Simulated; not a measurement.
**GaN₂H₇O: geometry relaxation (part 1 of 2)**

GaN₂H₇O, computed with RKS revPBE-D4/def2-SVP.

The input holds or restrains some coordinates. It belongs to a series of runs on one base structure; here: pulled along the bonds that form and break, towards end A.

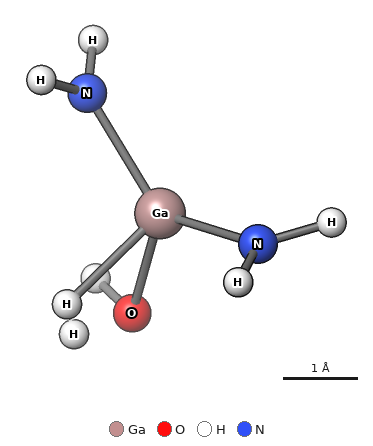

The input geometry (ball-and-stick view, seen at a tilt). Sticks mark near contacts.

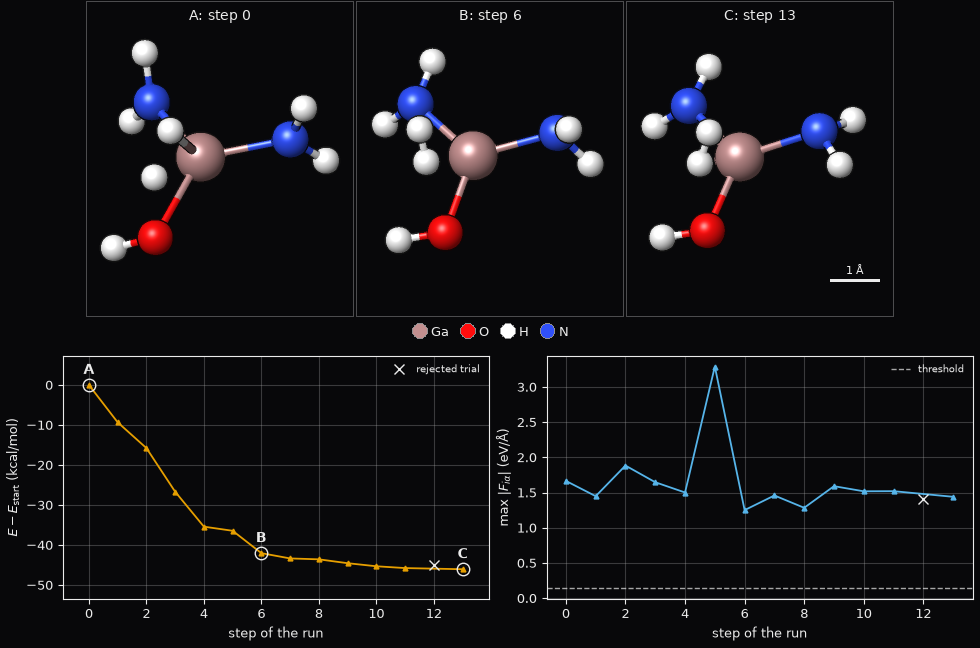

Frames of the restrained relaxation (ball-and-stick view, seen at a tilt) above the curves, on which the letters mark them (the first geometry is step 0 here and step 1 in the log).

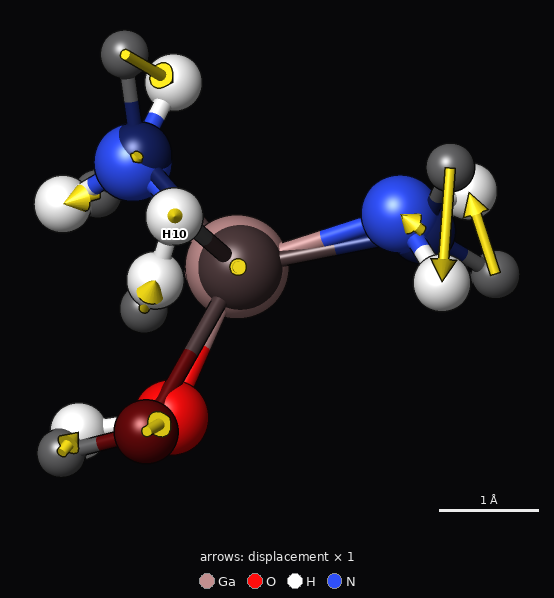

Start (faint) and end (solid) with the displacements as yellow arrows, at true length (ball-and-stick view, seen at a tilt). The two geometries are laid on each other by the best rigid fit. The energy falls by 46.1 kcal/mol in 13 geometry steps. The largest force component goes from 1.7 to 1.4 eV/Å. The line search rejected the trial step at point 12 (counted from 0) and went back. The largest move after the best rigid fit is that of H6, 1.18 Å. Largest moves by element: H 1.18 Å, O 0.52 Å, N 0.32 Å, Ga 0.17 Å. Distances before and after: Ga1–H10 1.870 → 2.776 Å, Ga1–O2 2.140 → 1.805 Å, H10–H11 1.030 → 0.723 Å, Ga1–N7 1.930 → 1.844 Å. New bonds form: H10–H11 (1.03 → 0.72 Å). Among the angles that change: H5–N4–H6 120.0° → 107.5°, H8–N7–H9 120.0° → 109.8°, Ga1–N4–H6 120.0° → 112.3°. (Atoms are counted from 1 in the order of the input.)

The input that produced these results follows, with the program's output.

## Input
```yaml
crystal:
  periodic: [false, false, false]
  atoms:
    - { symbol: Ga, position_ang: [0.0, 0.0, 0.0] }
    - { symbol: O, position_ang: [0.0, 0.0, 2.14] }
    - { symbol: H, position_ang: [-0.9095, -0.2814, 2.4771] }
    - { symbol: "N", position_ang: [1.6714, 0.0, -0.965] }
    - { symbol: H, position_ang: [2.138, -0.9179, -1.2168] }
    - { symbol: H, position_ang: [2.1227, 0.9179, -1.2432] }
    - { symbol: "N", position_ang: [-1.6714, 0.0, -0.965] }
    - { symbol: H, position_ang: [-2.3403, -0.8164, -0.8664] }
    - { symbol: H, position_ang: [-1.9204, 0.8164, -1.5936] }
    - { symbol: H, position_ang: [0.0838, 1.7726, 0.5897] }
    - { symbol: H, position_ang: [0.0648, 1.3714, 1.5381] }
basis:
  gaussian: { orbitals: def2-SVP }
hamiltonian:
  xc: revpbe
  dispersion: d4
relax:
  f_tol: 0.15
  max_steps: 25
  restrain:
    - { distance: [0, 9], at: 2.77, k: 30.0 }
    - { distance: [10, 1], at: 2.21, k: 30.0 }
    - { distance: [0, 1], at: 1.79, k: 30.0 }
    - { distance: [10, 9], at: 0.66, k: 30.0 }
```

Run as:
```bash
dft run input.yaml --threads 4 --pin off --max-ram 5120MiB --backend cpu --events-out ev --progress --plain --runs-dir out
```

## Output
```
The last accepted step is kept in [file] (removed where the run ends without a failure and the disk answers)
Engine: dft, aarch64-unknown-linux-gnu
Functional definition: revPBE
  parameter kappa = 1.245
  parameter beta = 0.06672455060314922
  exchange = pbe_x(kappa = kappa, mu = beta*pi^2/3)
  correlation = pbe_c(beta = beta)
1248 factors; their error is unknown
mean field evaluation 1: about -57481.1271 eV, gradient 1.0e2 eV
mean field evaluation 2: about -57369.3353 eV, gradient 2.2e2 eV
mean field evaluation 4: about -57499.7978 eV, gradient 3.2e1 eV
mean field evaluation 8: about -57501.9279 eV, gradient 2.8e-1 eV
mean field evaluation 16: about -57501.8698 eV, gradient 1.2e-3 eV
mean field -57501.86976827 eV, -2113.1547378168 hartree, gradient 3.4e-5 eV, S^2 0.000000; 0 other end points of the search recorded, 0 dependent functions left out
the calculation of the forces begins
reference -57501.86982250 eV, -2113.1547398096 hartree; 30, 30 occupied and 79, 79 virtual orbitals, 1248 factors
relax step   1: F+E_penalty+E_count = -57502.44019471 eV  Δ(F+E_penalty+E_count) = +0.000e0 eV  max|allowed force component| = 1.666e0 eV/Å  E_restraint = 23.62178253 eV  max|allowed force component, restraints' pulls added| = 2.465e1 eV/Å  Δτ_max = 0.0000 Å  (28 SCF iters, accepted)
  distance Ga 0 - H 9 = 1.8700 Å
  distance H 10 - O 1 = 1.4991 Å
  distance Ga 0 - O 1 = 2.1400 Å
  distance H 10 - H 9 = 1.0299 Å
these checks for a lower state are left out or cut short: starts, cluster_reference, orbital_swaps, neighbouring_geometries, increment
1248 factors; their error is unknown
mean field -57502.31148562 eV, -2113.1709706299 hartree, gradient 1.1e-5 eV, S^2 0.000000; 0 other end points of the search recorded, 0 dependent functions left out
[... from here on the field's lines of each further geometry are left out, up to the last ...]
relax step   2: F+E_penalty+E_count = -57502.84510530 eV  Δ(F+E_penalty+E_count) = -4.049e-1 eV  max|allowed force component| = 1.449e0 eV/Å  E_restraint = 9.82456066 eV  max|allowed force component, restraints' pulls added| = 1.582e1 eV/Å  Δτ_max = 0.1949 Å  (35 SCF iters, accepted)
relax step   3: F+E_penalty+E_count = -57503.12424951 eV  Δ(F+E_penalty+E_count) = -2.791e-1 eV  max|allowed force component| = 1.884e0 eV/Å  E_restraint = 1.81970613 eV  max|allowed force component, restraints' pulls added| = 8.136e0 eV/Å  Δτ_max = 0.1945 Å  (34 SCF iters, accepted)
relax step   4: F+E_penalty+E_count = -57503.59735415 eV  Δ(F+E_penalty+E_count) = -4.731e-1 eV  max|allowed force component| = 1.647e0 eV/Å  E_restraint = 0.09373532 eV  max|allowed force component, restraints' pulls added| = 1.968e0 eV/Å  Δτ_max = 0.1945 Å  (29 SCF iters, accepted)
relax step   5: F+E_penalty+E_count = -57503.97583024 eV  Δ(F+E_penalty+E_count) = -3.785e-1 eV  max|allowed force component| = 1.501e0 eV/Å  E_restraint = 0.08362795 eV  max|allowed force component, restraints' pulls added| = 8.408e-1 eV/Å  Δτ_max = 0.1998 Å  (34 SCF iters, accepted)
relax step   6: F+E_penalty+E_count = -57504.02064324 eV  Δ(F+E_penalty+E_count) = -4.481e-2 eV  max|allowed force component| = 3.290e0 eV/Å  E_restraint = 0.10766272 eV  max|allowed force component, restraints' pulls added| = 3.290e0 eV/Å  Δτ_max = 0.1943 Å  (29 SCF iters, accepted)
relax step   7: F+E_penalty+E_count = -57504.26287217 eV  Δ(F+E_penalty+E_count) = -2.422e-1 eV  max|allowed force component| = 1.251e0 eV/Å  E_restraint = 0.09059537 eV  max|allowed force component, restraints' pulls added| = 8.121e-1 eV/Å  Δτ_max = 0.1997 Å  (29 SCF iters, accepted)
relax step   8: F+E_penalty+E_count = -57504.32024797 eV  Δ(F+E_penalty+E_count) = -5.738e-2 eV  max|allowed force component| = 1.459e0 eV/Å  E_restraint = 0.07635361 eV  max|allowed force component, restraints' pulls added| = 5.231e-1 eV/Å  Δτ_max = 0.2000 Å  (30 SCF iters, accepted)
relax step   9: F+E_penalty+E_count = -57504.32995185 eV  Δ(F+E_penalty+E_count) = -9.704e-3 eV  max|allowed force component| = 1.284e0 eV/Å  E_restraint = 0.08603951 eV  max|allowed force component, restraints' pulls added| = 9.067e-1 eV/Å  Δτ_max = 0.1556 Å  (30 SCF iters, accepted)
relax step  10: F+E_penalty+E_count = -57504.37183178 eV  Δ(F+E_penalty+E_count) = -4.188e-2 eV  max|allowed force component| = 1.591e0 eV/Å  E_restraint = 0.06538351 eV  max|allowed force component, restraints' pulls added| = 2.490e-1 eV/Å  Δτ_max = 0.1999 Å  (28 SCF iters, accepted)
relax step  11: F+E_penalty+E_count = -57504.40515007 eV  Δ(F+E_penalty+E_count) = -3.332e-2 eV  max|allowed force component| = 1.518e0 eV/Å  E_restraint = 0.06401777 eV  max|allowed force component, restraints' pulls added| = 1.680e-1 eV/Å  Δτ_max = 0.2000 Å  (29 SCF iters, accepted)
relax step  12: F+E_penalty+E_count = -57504.42471234 eV  Δ(F+E_penalty+E_count) = -1.956e-2 eV  max|allowed force component| = 1.520e0 eV/Å  E_restraint = 0.05820524 eV  max|allowed force component, restraints' pulls added| = 1.251e-1 eV/Å  Δτ_max = 0.2000 Å  (28 SCF iters, accepted)
relax step  13: F+E_penalty+E_count = -57504.39526640 eV  Δ(F+E_penalty+E_count) = +2.945e-2 eV  max|allowed force component| = 1.412e0 eV/Å  E_restraint = 0.06135956 eV  max|allowed force component, restraints' pulls added| = 1.286e0 eV/Å  Δτ_max = 0.1953 Å  (30 SCF iters, rejected (line search))
the calculation of the forces begins
reference -57503.89795670 eV, -2113.2292723666 hartree; 30, 30 occupied and 79, 79 virtual orbitals, 1248 factors
relax step  14: F+E_penalty+E_count = -57504.43727885 eV  Δ(F+E_penalty+E_count) = -1.257e-2 eV  max|allowed force component| = 1.440e0 eV/Å  E_restraint = 0.06318501 eV  max|allowed force component, restraints' pulls added| = 1.214e-1 eV/Å  Δτ_max = 0.0947 Å  (30 SCF iters, accepted)
  distance Ga 0 - H 9 = 2.7756 Å
  distance H 10 - O 1 = 2.2175 Å
  distance Ga 0 - O 1 = 1.8048 Å
  distance H 10 - H 9 = 0.7225 Å
1248 factors; their error is unknown
mean field evaluation 128: about -57503.8979 eV, gradient 5.4e-3 eV
mean field -57503.89790466 eV, -2113.2292704544 hartree, gradient 1.1e-5 eV, S^2 0.000000; 1 other end points of the search recorded, 0 dependent functions left out
the calculation of the forces begins
reference -57503.89795670 eV, -2113.2292723666 hartree; 30, 30 occupied and 79, 79 virtual orbitals, 1248 factors
Total energy: -57504.43733089 eV, -2113.2490940025 hartree
Atom 0 at    -0.086298    -0.125812    -0.060734 Å, force    -0.031891    -0.074341    -0.492172 eV/Å
Atom 1 at    -0.016291    -0.278254     1.736248 Å, force    -0.041050    -0.207963     0.484303 eV/Å
Atom 2 at    -0.897927    -0.308624     2.151810 Å, force     0.034776     0.001955    -0.032075 eV/Å
Atom 3 at     1.504906     0.265494    -0.927242 Å, force     0.095036    -0.121357     0.061841 eV/Å
Atom 4 at     1.739325    -0.349912    -1.718606 Å, force    -0.038046     0.121077     0.085488 eV/Å
Atom 5 at     2.310880     0.263718    -0.284585 Å, force    -0.112845    -0.020611    -0.117027 eV/Å
Atom 6 at    -1.722137    -0.121459    -0.911488 Å, force     0.000917     0.002172     0.020642 eV/Å
Atom 7 at    -2.505277    -0.655559    -0.525052 Å, force     0.041241     0.009341    -0.010548 eV/Å
Atom 8 at    -1.758901    -0.142425    -1.933718 Å, force     0.009381    -0.006222     0.000227 eV/Å
Atom 9 at     0.400325     2.416631     0.940715 Å, force     0.335224     1.440473    -1.180854 eV/Å
Atom 10 at     0.270494     1.898801     1.427552 Å, force    -0.292743    -1.144525     1.180176 eV/Å
Dipole moment:    -0.234194    -0.324638    -0.218049 e Å
```

## Trajectory as extended XYZ (Å, eV, eV/Å), 14 frames, from step=1 to step=14
```
11
Properties=species:S:1:pos:R:3:forces:R:3 step=1 energy=-57502.44020
Ga    0.0000    0.0000    0.0000    0.1267   0.9423  -0.4099
O     0.0000    0.0000    2.1400   -0.9527  -0.4901  -1.0585
H    -0.9095   -0.2814    2.4771    1.0989   0.5026  -0.4508
N     1.6714    0.0000   -0.9650   -0.3917  -0.4376   0.3651
H     2.1380   -0.9179   -1.2168   -0.3965   1.6662   0.1560
H     2.1227    0.9179   -1.2432   -0.3760  -1.5977   0.4635
N    -1.6714    0.0000   -0.9650    0.1734  -0.6028   0.6781
H    -2.3403   -0.8164   -0.8664    0.6546   1.5413  -0.4286
H    -1.9204    0.8164   -1.5936    0.2112  -1.4606   0.8414
H     0.0838    1.7726    0.5897    0.1112   0.2926   1.3562
H     0.0648    1.3714    1.5381   -0.2592  -0.3562  -1.5125
11
Properties=species:S:1:pos:R:3:forces:R:3 step=2 energy=-57502.84511
Ga   -0.0048   -0.1520    0.0218    0.0487   1.2124   0.2114
O    -0.0046   -0.1168    2.0899   -0.5665  -0.9083  -1.4492
H    -0.9093   -0.2811    2.4762    0.6723   0.0498  -0.5580
N     1.6637   -0.0074   -0.9586   -0.6952  -0.2726   0.5295
H     2.1372   -0.9051   -1.2172   -0.1966   1.2400   0.1046
H     2.1168    0.9041   -1.2370   -0.4420  -1.4008   0.4551
N    -1.6671   -0.0079   -0.9562    0.4891  -0.3864   0.7172
H    -2.3385   -0.8051   -0.8709    0.2971   1.1386  -0.3116
H    -1.9157    0.8033   -1.5846    0.3212  -1.3490   0.7001
H     0.0923    1.9300    0.7043    0.0698   0.3981   0.2652
H     0.0692    1.5007    1.4271    0.0021   0.2782  -0.6644
```

Cost: the revPBE-D4/def2-SVP relaxation behind this (11 atoms in its input) needed 18 s of wall time on 4 threads of Arm Neoverse V2, with a peak memory of 0.14 GiB. The host was shared, so the time is rough. The program was a development build.
